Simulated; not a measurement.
## alpha-Ga2S3 ferroelectric layer monolayer: gap against applied field, fitted and tested on a withheld row

System: alpha-Ga2S3 ferroelectric layer monolayer, 3 S and 2 Ga in the cell. Cell as run: a = 3.552, b = 3.552, c = 23.869 Å, angles 90.0, 90.0, 120.0°, 5 atoms. From the study “Alpha-Ga2S3 ferroelectric layer monolayer in a perpendicular field”.

Method: plane-wave DFT, LDA, built-in PAW; response to a field along the normal, atoms held. The program's warnings: vacuum below Fermi and xc potential rough in thin density. Semilocal functionals give gaps that are too small, and excitons are not included. The field series itself is without spin-orbit coupling.

The smaller of the gaps on the path and on the k-mesh, counted as 0 under 0.03 eV.

The table, with one value held back:

| applied field (V/Å) | gap (eV) |
| --- | --- |
| -0.2 | 1.7147 |
| -0.1 | ? |
| 0 | 1.6924 |
| 0.1 | 1.6792 |
| 0.2 | 1.6644 |
| 0.35 | 1.6367 |

**Question.** What gap should the row at applied field = -0.1 V/Å hold? Fit a suitable law to the other rows.

**Law.** A field shifts band edges to first order where they sit on different layers and to second order through mixing, so the gap is fitted as a parabola in the field. In symbols, E_g = c0 + c1 F + c2 F², with gap in eV.

**Fit.** Least squares on 5 rows gives c0 = 1.69289, c1 = -0.12697 and c2 = -0.093828.

| applied field (V/Å) | computed | fit | computed − fit |
| --- | --- | --- | --- |
| -0.2 | 1.7147 | 1.71453 | 0.00017 |
| 0 | 1.6924 | 1.69289 | -0.00049 |
| 0.1 | 1.6792 | 1.67925 | -0.00005 |
| 0.2 | 1.6644 | 1.66374 | 0.00066 |
| 0.35 | 1.6367 | 1.63696 | -0.00026 |

The linear term is -0.127 eV per V/Å and the quadratic one -0.0938 eV per (V/Å)².

**Prediction.** At applied field = -0.1 V/Å the law predicts 1.70465 eV. The computed value is 1.7042 eV, 0.00045 below the prediction (under 0.1 % of it). The row lies between fitted rows, so this is an interpolation. The miss is about equal to the rms residual of the fit, 0.00039.

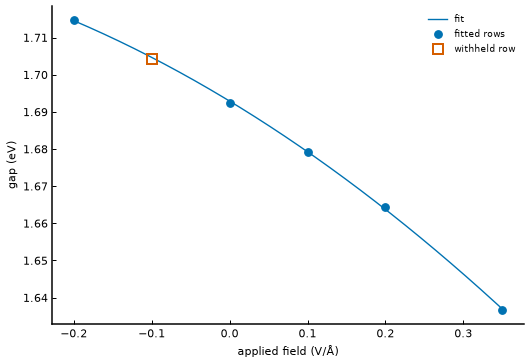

The rows, the fitted law and the withheld row.

Wall times in the study that this comes from, which may hold more runs than are used here (LDA, Ga2S3, 5 atoms, k-mesh 18×18×1, cutoff 420 eV), all on 4 threads of Arm Neoverse V2, shared host:

| run | runs | wall time |
| --- | --- | --- |
| SCF, bands and DOS | 2 | 19 to 21 s each |
| SCF and bands | 4 | 12 s each |

[Hosts, paths, dates, database ids (printed as entryN), source tags and the programs' standing remarks are cut or masked in the printed files.]

[Maps of the electrostatic potential energy from the program leave out the sawtooth potential of an applied field or a dipole correction, so their vacuum need not be flat; planar profiles and work functions include it.]
